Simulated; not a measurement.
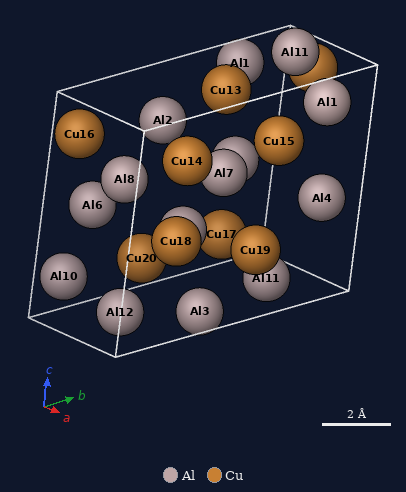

*The input geometry (spheres-only view of the cell of the calculation, set on other vectors, seen slightly off an axis; atoms are numbered from 1 in the order of the input). An atom can appear more than once, as a periodic image.*

**Al3Cu2: density-of-states calculation**

Al3Cu2 (P1, 20 atoms in the cell), computed with DFT r2SCAN, scalar-relativistic, plane waves, PAW, no spin polarisation.

The structure was built on a prototype by a generator; it need not be a known phase. It belongs to a series of runs on one base structure; here: 4 of 16 Al atoms taken out at random, relaxed in part. Figures and captions count atoms from 1; the log counts them from 0 in places.

Input file
```yaml
crystal:
  lattice:
    - [2.718056, -3.604146, 4.412925]
    - [-3.017948, -4.716543, -4.987479]
    - [4.365931, 3.904038, -5.366136]
  atoms:
    - { symbol: Al, position: [0.7943523809, 0.1064494509, 0.7990398704] }
    - { symbol: Al, position: [0.6081971502, 0.2076270158, 0.4002606994] }
    - { symbol: Al, position: [0.2351651048, 0.9562823086, 0.4276095061] }
    - { symbol: Al, position: [0.6744283489, 0.6125214579, 0.9322637252] }
    - { symbol: Al, position: [0.8927428477, 0.6702077561, 0.4597245528] }
    - { symbol: Al, position: [0.352496281, 0.4996326044, 0.1296374692] }
    - { symbol: Al, position: [0.1361832206, 0.4146255538, 0.5427382525] }
    - { symbol: Al, position: [0.710888373, 0.3095910598, 0.0974544207] }
    - { symbol: Al, position: [0.9300847422, 0.494619336, 0.7600065104] }
    - { symbol: Al, position: [0.2049790411, 0.820497058, 0.0830925023] }
    - { symbol: Al, position: [0.351320851, 0.9702467156, 0.8175068769] }
    - { symbol: Al, position: [0.7258114408, 0.9338738036, 0.1821135027] }
    - { symbol: Cu, position: [0.0048437099, 0.0838806749, 0.5746384253] }
    - { symbol: Cu, position: [0.1329864909, 0.2307417232, 0.2611214325] }
    - { symbol: Cu, position: [0.4870527832, 0.2776457822, 0.6860493215] }
    - { symbol: Cu, position: [0.2616651318, 0.1535497631, 0.0269208585] }
    - { symbol: Cu, position: [0.9009748888, 0.8253631404, 0.7510659118] }
    - { symbol: Cu, position: [0.1033651235, 0.5989214333, 0.2765101688] }
    - { symbol: Cu, position: [0.4404039515, 0.7507600411, 0.6473580204] }
    - { symbol: Cu, position: [0.5660888757, 0.8263933728, 0.4035979967] }
basis:
  ecutwfc: 500
kpoints:
  mp_grid: { grid: [4, 5, 5] }
hamiltonian:
  xc: r2scan
scf:
  occupations: { method: gaussian, width: 0.1 }
  n_extra_bands: 10
output:
  forces: true
  stress: true
  eigenvalues: true
  populations: true
  dos:
    method: { smearing: { sigma: 0.1, scheme: gaussian } }
    projected: true
    de: 0.02
```

Hardware: 4 threads of AMD EPYC (Zen 3), 32 GiB of memory available, shared host.

Run as:
```bash
dft run input.yaml --threads 4 --pin off --max-ram 9216MiB --backend cpu --events-out ev --progress --plain --runs-dir out
```

Log
```
scf.n_extra_bands = 10 over 94 filled bands (N_el = 188.0): the run solves 104 bands
Engine: dft, x86_64-unknown-linux-gnu
Pseudopotentials: kind: paw
Pseudopotential: Al, paw, valence charge 3, recommended cutoff 500 eV (meta_gga), Al.paw
Pseudopotential: Cu, paw, valence charge 19, recommended cutoff 500 eV (meta_gga), Cu.paw
Functional definition: r2SCAN
  parameter k0 = 0.174
  parameter k1 = 0.065
  parameter a1 = 4.9479
  exchange = r2scan_x(k0 = k0, k1 = k1, a1 = a1)
  correlation = r2scan_c
Crystal: 20 atoms, lattice volume = 297.443 Å³
Basis set: ecut = 500 eV, 7555 PW (Γ), exchange–correlation on 192×240×240 points (64 copies of the dense FFT grid, shifted against one another)
Bands: 104, of which v1, the nominal top of the filled ones, is band 94 counted from 1 (93 counted from 0)
Symmetry: 1 space group operations
Space group: P1 (ITA 1), of the structure as read, at distance tolerance 6.7e-5 Å
k-points: 51 of 100 (time reversal used)
Non-local potential: Al, projectors of the file, l = 0: 2, l = 1: 2, l = 2: 1
Non-local potential: Cu, projectors of the file, l = 0: 3, l = 1: 2, l = 2: 3, l = 3: 1
PAW form: soft (Blöchl's): semilocal exchange-correlation on the pseudo side does not see the compensation charge
PAW frozen core: Al, regenerated for the run's functional (the file was generated under x = pbe(κ = 0.804, μ = 0.2195149727645171), c = pbe(β = 0.06672455060314922))
PAW frozen core: Cu, regenerated for the run's functional (the file was generated under x = pbe(κ = 0.804, μ = 0.2195149727645171), c = pbe(β = 0.06672455060314922))
PAW one-centre angular grid: Al, 302 points (default); XC on 160 Gauss nodes
PAW one-centre angular grid: Cu, 590 points (default); XC on 160 Gauss nodes
Initial density: superposition of atomic densities (neutral atoms: chi_scale 0, normalization atom), corrected by the library's trained network
Initial wavefunctions: pseudopotential atomic-orbital guess
Functional: x = r2scan, c = r2scan; τ floored in thin density (d = 2e-4 eV/Å³)
SCF iter   1: F=—  HF=-59535.672634 eV  |F-HF|=—  |Δ(HF+E_count)|=         —  Δρ=2.76e-2  dr2=1.64e0  dr2_τ=6.40e-2  ethr=1.77e-3  ⟨swp⟩=6.1  Hψ=21880  notcnv=0
preconditioner: auto → Kerker (q_TF=auto, 2.527 Å⁻¹)  [metal: Δε(μ)=0.019 eV  Ē_g=6.093 eV  σ=0.100 eV  W_gap=0.11  n_scr=82 (ndim 8)  ℏωp=24.0 eV  f_vac=0.000  D(μ)=5.36/eV (n_scr^D=24)]
SCF iter   2: F=—  HF=-59535.787775 eV  |F-HF|=—  |Δ(HF+E_count)|=   1.15e-1  Δρ=1.90e-2  dr2=5.40e-1  dr2_τ=9.03e-3  ethr=8.72e-4  ⟨swp⟩=2.0  Hψ=9502  notcnv=0  defer=161
SCF iter   3: F=—  HF=-59535.597792 eV  |F-HF|=—  |Δ(HF+E_count)|=   1.90e-1  Δρ=5.68e-3  dr2=1.21e-1  dr2_τ=3.12e-4  ethr=2.87e-4  ⟨swp⟩=2.0  Hψ=8308  notcnv=0  defer=161
SCF iter   4: F=—  HF=-59535.574343 eV  |F-HF|=—  |Δ(HF+E_count)|=   2.34e-2  Δρ=2.02e-3  dr2=1.03e-2  dr2_τ=7.48e-5  ethr=6.45e-5  ⟨swp⟩=1.9  Hψ=9156  notcnv=0  defer=161
SCF iter   5: F=—  HF=-59535.576427 eV  |F-HF|=—  |Δ(HF+E_count)|=   2.08e-3  Δρ=2.56e-3  dr2=1.25e-2  dr2_τ=7.49e-5  ethr=5.49e-6  ⟨swp⟩=2.0  Hψ=9944  notcnv=0  defer=161
SCF iter   6: F=—  HF=-59535.574938 eV  |F-HF|=—  |Δ(HF+E_count)|=   1.49e-3  Δρ=4.95e-4  dr2=1.09e-3  dr2_τ=7.88e-6  ethr=5.49e-6  ⟨swp⟩=2.0  Hψ=7666  notcnv=0  defer=161
SCF iter   7: F=—  HF=-59535.574735 eV  |F-HF|=—  |Δ(HF+E_count)|=   2.02e-4  Δρ=4.20e-4  dr2=3.51e-4  dr2_τ=1.38e-6  ethr=5.80e-7  ⟨swp⟩=2.0  Hψ=8222  notcnv=0  defer=161
SCF iter   8: F=—  HF=-59535.574739 eV  |F-HF|=—  |Δ(HF+E_count)|=   3.32e-6  Δρ=3.40e-4  dr2=2.17e-4  dr2_τ=1.04e-6  ethr=1.87e-7  ⟨swp⟩=2.0  Hψ=9687  notcnv=0  defer=161
SCF iter   9: F=—  HF=-59535.574731 eV  |F-HF|=—  |Δ(HF+E_count)|=   7.93e-6  Δρ=6.09e-5  dr2=7.74e-6  dr2_τ=8.29e-8  ethr=1.15e-7  ⟨swp⟩=2.0  Hψ=7386  notcnv=0  defer=161
SCF iter  10: F=—  HF=-59535.574851 eV  |F-HF|=—  |Δ(HF+E_count)|=   1.20e-4  Δρ=2.61e-5  dr2=1.47e-6  dr2_τ=7.59e-9  ethr=4.12e-9  ⟨swp⟩=2.0  Hψ=8172  notcnv=0  defer=161
SCF iter  11: F=—  HF=-59535.574851 eV  |F-HF|=—  |Δ(HF+E_count)|=   1.39e-7  Δρ=3.08e-5  dr2=2.06e-6  dr2_τ=9.61e-9  ethr=7.83e-10  ⟨swp⟩=2.0  Hψ=9739  notcnv=0  defer=161
SCF iter  12: F=—  HF=-59535.574851 eV  |F-HF|=—  |Δ(HF+E_count)|=   2.22e-7  Δρ=1.44e-5  dr2=5.12e-7  dr2_τ=3.92e-9  ethr=7.83e-10  ⟨swp⟩=2.0  Hψ=7266  notcnv=0  defer=161
SCF iter  13: F=-59535.574851 eV  HF=-59535.574851 eV  |F-HF|=2.94e-8  |Δ(HF+E_count)|=   4.11e-8  Δρ=4.39e-6  dr2=8.01e-8  dr2_τ=3.50e-10  ethr=5.32e-11  ⟨swp⟩=8.2  Hψ=24752  notcnv=0
SCF 1 converged in 13 iterations: F = -59535.574851 eV  dr2 = 8.01e-8
  greatest PAW one-centre occupation: 1.000 electrons in one spin orbital (limit 2), on the Cu atom at site 13 (counted from 0), in its partial waves of l = 0
```

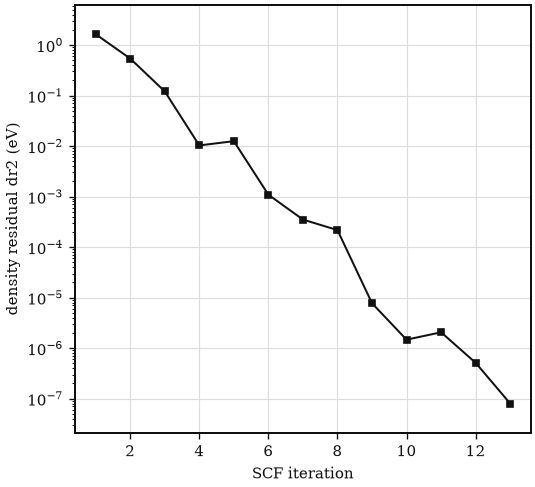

*Convergence of the self-consistent field: density residual dr2 against the SCF iteration.*

The residual falls almost steadily, with no more than small rises.

```
SCF converged after 13 iterations
Free energy (F): -59535.574851 eV
Harris-Foulkes:  -59535.574851 eV  (|F-HF|=2.94e-8)
Internal energy: -59535.548122 eV  (E = F + TS)
E sigma→0 (E₀):  -59535.561486 eV
Entropy (-TS):   -0.026729 eV (-1.336 meV/atom)
Fermi energy:    10.565192 eV
--- Per-component energies (eV) ---
  E_band       = -3940.400870
  E_kinetic    = 2677.453598
  E_local      = -50157.573873  (includes V_loc(G=0)·N_el)
  E_nonlocal   = 3248.087437
  E_hartree    = 22753.782843
  E_xc         = -1116.168989
  E_vxc        = -1383.062819  (∫ρ·V_xc dr)
  E_paw        = -19076.942963  (= ΣΔE_a)
  E_vpaw       = -3922.960200  (= ΣTr[D̂ρ^β])
  E_aug_tail   = 0.001179  (compensation charges beyond the density's cutoff)
  E_vtau       = 90.061247  (kinetic-family band-sum trace: ∫τ·v_τ [+ j·A + Jᵃ·Aᵃ] dr)
  E_ewald      = -17861.057193
  E_core_change = -3.130160  (= ΣΔE_core)
  E_smearing   = -0.026729  (= −TS)
  E_closure    = -0.000000  (closes the sum)
  Σ components = -59535.574851   (vs F -59535.574851, Δ=0.00e0)
--- Forces (eV/Å), atoms counted from 1 ---
  atom   1  Al    -0.02226989     0.03172933    -0.03648518
  atom   2  Al     0.01938432     0.10731756    -0.03311775
  atom   3  Al    -0.06228049    -0.07262865     0.03611416
  atom   4  Al    -0.09585223    -0.05047291    -0.01603599
  atom   5  Al    -0.05639548     0.03202048     0.01283621
  atom   6  Al    -0.01744741    -0.02687289    -0.02857854
  atom   7  Al     0.00000438    -0.02826774     0.08397888
  atom   8  Al    -0.09631878    -0.01182259     0.07963243
  atom   9  Al     0.06005422     0.00938314    -0.11527026
  atom  10  Al    -0.02591261    -0.04368580     0.01569568
  atom  11  Al     0.15824707     0.06241262     0.02723190
  atom  12  Al    -0.10397151    -0.06393982     0.04529968
  atom  13  Cu    -0.02486816    -0.01377599    -0.03013400
  atom  14  Cu    -0.01319808    -0.01549329     0.03700816
  atom  15  Cu     0.02875279    -0.07078235    -0.00847872
  atom  16  Cu     0.03026187     0.03341353     0.06357967
  atom  17  Cu     0.11901811     0.07372630     0.03691355
  atom  18  Cu     0.02381848    -0.00717466    -0.03261814
  atom  19  Cu     0.07198684     0.09946314    -0.10776696
  atom  20  Cu     0.00697136    -0.04453763    -0.02985201
  max |Σ_I F_I| component: 4.73e-5 eV/Å
--- Stress (GPa, compression-positive) ---
        0.382232      -0.499675       0.075671
       -0.499675      -0.222444      -0.881099
        0.075671      -0.881099       0.429507
  P = ⅓ Tr σ = 0.1964 GPa (1.964 kbar)
--- Band table (eV; the first three rows and the last of 51) ---
  k-point 0: bands = ["-107.0121", "-107.0103", "-107.0044", "-106.9828", "-106.9780", "-106.7726", "-106.7574", "-106.5767", "-62.8766", "-62.8635", "-62.8618", "-62.8566", "-62.8505", "-62.8371", "-62.8361", "-62.8157", "-62.7974", "-62.7875", "-62.7590", "-62.7428", "-62.7372", "-62.7240", "-62.7145", "-62.6529", "-62.6404", "-62.5642", "-62.5623", "-62.5396", "-62.5004", "-62.4352", "-62.4014", "-62.3365", "-0.8006", "2.3033", "2.3508", "2.5825", "2.6951", "3.1660", "3.3484", "4.0907", "4.2646", "4.5331", "4.7136", "4.8789", "5.0273", "5.1685", "5.4648", "5.5569", "5.6038", "5.7130", "5.8978", "5.9505", "6.0065", "6.0944", "6.1215", "6.1627", "6.1867", "6.2519", "6.2976", "6.3435", "6.3600", "6.3795", "6.4267", "6.4702", "6.5297", "6.5820", "6.6107", "6.6898", "6.7276", "6.7763", "6.8105", "6.8514", "6.9365", "6.9721", "6.9944", "7.0915", "7.1548", "7.1662", "7.1847", "7.2603", "7.3064", "7.3725", "7.4579", "7.5611", "7.5977", "7.7035", "7.8453", "8.5092", "8.8860", "9.0269", "9.8173", "9.9440", "10.2742", "11.4227", "11.7743", "11.9845", "12.0762", "12.3610", "12.6417", "12.7297", "12.8963", "13.0113", "13.2117", "13.3470"]
  k-point 1: bands = ["-107.0121", "-107.0103", "-107.0044", "-106.9828", "-106.9780", "-106.7726", "-106.7574", "-106.5767", "-62.8765", "-62.8635", "-62.8618", "-62.8566", "-62.8505", "-62.8371", "-62.8361", "-62.8157", "-62.7974", "-62.7875", "-62.7590", "-62.7428", "-62.7372", "-62.7240", "-62.7145", "-62.6529", "-62.6404", "-62.5642", "-62.5623", "-62.5396", "-62.5004", "-62.4352", "-62.4014", "-62.3365", "-0.6588", "1.4556", "2.1478", "2.7435", "2.8911", "3.4792", "3.8390", "3.9641", "4.2089", "4.4339", "4.6256", "5.0069", "5.1641", "5.2008", "5.4732", "5.5368", "5.6389", "5.7118", "5.8600", "5.9001", "6.0103", "6.0855", "6.1449", "6.1847", "6.2147", "6.2417", "6.2957", "6.3218", "6.3787", "6.4308", "6.4738", "6.5000", "6.5347", "6.6002", "6.6303", "6.7014", "6.7434", "6.7612", "6.8392", "6.8634", "6.8936", "6.9400", "7.0396", "7.0963", "7.1116", "7.1726", "7.2389", "7.3156", "7.3663", "7.4384", "7.5023", "7.6193", "7.6996", "7.9087", "7.9532", "8.1148", "8.7245", "8.8726", "9.8219", "10.2090", "10.7105", "11.0976", "11.1951", "11.3990", "11.5527", "11.7868", "12.1468", "12.2495", "12.6378", "12.8092", "13.0553", "13.3205"]
  k-point 2: bands = ["-107.0121", "-107.0103", "-107.0044", "-106.9828", "-106.9780", "-106.7726", "-106.7574", "-106.5767", "-62.8765", "-62.8635", "-62.8618", "-62.8566", "-62.8505", "-62.8371", "-62.8361", "-62.8157", "-62.7974", "-62.7875", "-62.7590", "-62.7428", "-62.7372", "-62.7240", "-62.7145", "-62.6529", "-62.6404", "-62.5642", "-62.5623", "-62.5396", "-62.5004", "-62.4352", "-62.4014", "-62.3365", "-0.2524", "0.5333", "2.1257", "2.4745", "3.3864", "3.6105", "3.7279", "4.1880", "4.2676", "4.3931", "4.6586", "5.0166", "5.1922", "5.3561", "5.4735", "5.5271", "5.6657", "5.7239", "5.8088", "5.9152", "6.0084", "6.0670", "6.1152", "6.1725", "6.2147", "6.2596", "6.3017", "6.3341", "6.3817", "6.4245", "6.4812", "6.5373", "6.5688", "6.6490", "6.7058", "6.7147", "6.7674", "6.7774", "6.8299", "6.8668", "6.9055", "6.9693", "7.0530", "7.0755", "7.1680", "7.2313", "7.2691", "7.3638", "7.4018", "7.5259", "7.6268", "7.8296", "7.9586", "8.0897", "8.2567", "8.5170", "8.6953", "9.1530", "9.3326", "9.5535", "9.9208", "10.0667", "10.4287", "10.6899", "10.9762", "11.2872", "11.8802", "12.0093", "12.5740", "13.0247", "13.1484", "13.6957"]
  k-point 50: bands = ["-107.0121", "-107.0103", "-107.0044", "-106.9828", "-106.9780", "-106.7726", "-106.7574", "-106.5767", "-62.8765", "-62.8635", "-62.8618", "-62.8566", "-62.8505", "-62.8371", "-62.8361", "-62.8157", "-62.7974", "-62.7875", "-62.7590", "-62.7428", "-62.7372", "-62.7240", "-62.7145", "-62.6529", "-62.6404", "-62.5642", "-62.5623", "-62.5396", "-62.5004", "-62.4352", "-62.4014", "-62.3365", "0.4603", "1.1039", "1.4293", "1.6579", "2.2466", "2.9543", "3.5780", "4.0176", "4.3204", "4.6134", "5.1266", "5.3178", "5.3777", "5.4484", "5.6133", "5.6578", "5.7429", "5.7784", "5.8891", "5.9305", "5.9832", "6.0158", "6.0554", "6.1459", "6.1819", "6.2954", "6.3138", "6.3464", "6.4010", "6.4271", "6.4892", "6.5218", "6.5966", "6.6425", "6.6512", "6.6879", "6.7965", "6.8256", "6.8810", "6.9000", "6.9459", "7.0221", "7.0747", "7.0987", "7.1740", "7.2375", "7.3114", "7.3727", "7.4200", "7.4624", "7.9111", "8.1051", "8.3826", "8.6299", "8.7567", "8.8022", "9.0544", "9.1143", "9.3633", "9.5420", "9.7319", "10.3689", "10.6760", "11.1677", "11.3453", "11.6703", "11.8865", "12.3841", "12.6061", "12.9266", "13.1977", "13.2385"]
--- Löwdin populations: 20 sites ---
  site symbol       q [e]
     0     Al      3.3684
     1     Al      3.2465
     2     Al      3.3909
     3     Al      3.2634
     4     Al      3.2610
     5     Al      3.2859
     6     Al      3.4555
     7     Al      3.2748
     8     Al      3.1109
     9     Al      3.3027
    10     Al      3.3984
    11     Al      3.1444
    12     Cu     18.3844
    13     Cu     18.3883
    14     Cu     18.3384
    15     Cu     18.3735
    16     Cu     18.4068
    17     Cu     18.3561
    18     Cu     18.4591
    19     Cu     18.4103
  spilling = 0.007343 (of n_electrons = 188.000000)
```

File populations.tsv
```
# site	symbol	l	j	q
# orbitals = lowdin
# n_electrons = 188.000000
# spilling = 0.007343
0	Al	0_3S	-	1.039083
0	Al	1_3P	-	2.329317
1	Al	0_3S	-	0.918046
1	Al	1_3P	-	2.328496
2	Al	0_3S	-	0.915430
2	Al	1_3P	-	2.475503
3	Al	0_3S	-	0.994463
3	Al	1_3P	-	2.268937
4	Al	0_3S	-	0.922488
4	Al	1_3P	-	2.338528
5	Al	0_3S	-	1.034778
5	Al	1_3P	-	2.251095
6	Al	0_3S	-	1.011396
6	Al	1_3P	-	2.444095
7	Al	0_3S	-	0.943267
7	Al	1_3P	-	2.331511
8	Al	0_3S	-	0.921002
8	Al	1_3P	-	2.189871
9	Al	0_3S	-	0.927673
9	Al	1_3P	-	2.374979
10	Al	0_3S	-	0.946785
10	Al	1_3P	-	2.451622
11	Al	0_3S	-	0.996432
11	Al	1_3P	-	2.147937
12	Cu	0_3S	-	1.987488
12	Cu	0_4S	-	0.669304
12	Cu	1_3P	-	5.996246
12	Cu	2_3D	-	9.731320
13	Cu	0_3S	-	1.988471
13	Cu	0_4S	-	0.669736
13	Cu	1_3P	-	5.996353
13	Cu	2_3D	-	9.733696
14	Cu	0_3S	-	1.985511
14	Cu	0_4S	-	0.652195
14	Cu	1_3P	-	5.996216
14	Cu	2_3D	-	9.704505
15	Cu	0_3S	-	1.984348
15	Cu	0_4S	-	0.671340
15	Cu	1_3P	-	5.995311
15	Cu	2_3D	-	9.722511
16	Cu	0_3S	-	1.985026
16	Cu	0_4S	-	0.706745
16	Cu	1_3P	-	5.995786
16	Cu	2_3D	-	9.719274
17	Cu	0_3S	-	1.985976
17	Cu	0_4S	-	0.657616
17	Cu	1_3P	-	5.996398
17	Cu	2_3D	-	9.716065
18	Cu	0_3S	-	1.986568
18	Cu	0_4S	-	0.743875
18	Cu	1_3P	-	5.995967
18	Cu	2_3D	-	9.732669
19	Cu	0_3S	-	1.987190
19	Cu	0_4S	-	0.711164
19	Cu	1_3P	-	5.996957
19	Cu	2_3D	-	9.714996
```

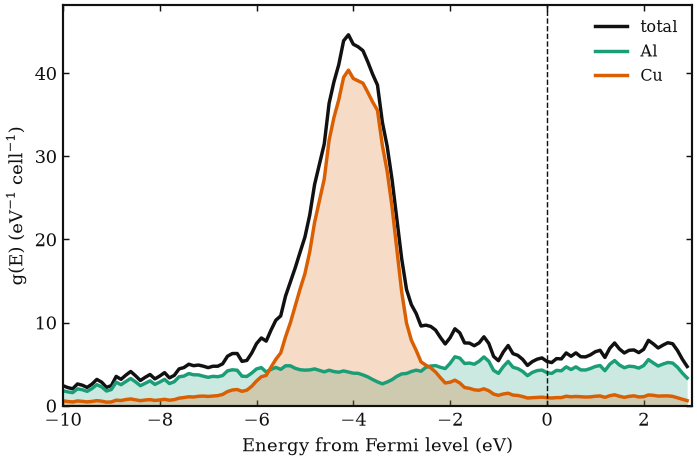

*Density of states (projected on Löwdin-orthogonalised atomic shells), with energies from the Fermi level.*

There are states at the Fermi level: a metal at this level of theory.

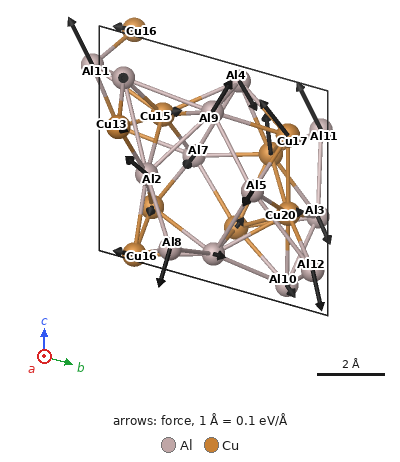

*Forces on the atoms as black arrows (ball-and-stick view of the cell of the calculation, along the a axis; atoms are numbered from 1 in the order of the input).*

The largest act on Al11 (0.17 eV/Å); Cu19 (0.16 eV/Å); Cu17 (0.14 eV/Å); Al8, Al9, Al12 (0.13 eV/Å), among others. The geometry is not a stationary point of this energy.

Results in brief

- outcome: converged
- space group (tolerance 0.01 Å): P1 (1)
- electrons treated: 188
- free energy: −59535.5749 eV
- Fermi energy: 10.565 eV
- gap on the k-point mesh: none (metallic)
- pressure: 0.20 GPa
- largest force (length of the vector): 0.172 eV/Å
- wall time: 2.4 min (CPU time 9.5 min)
- peak memory: 2.6 GiB
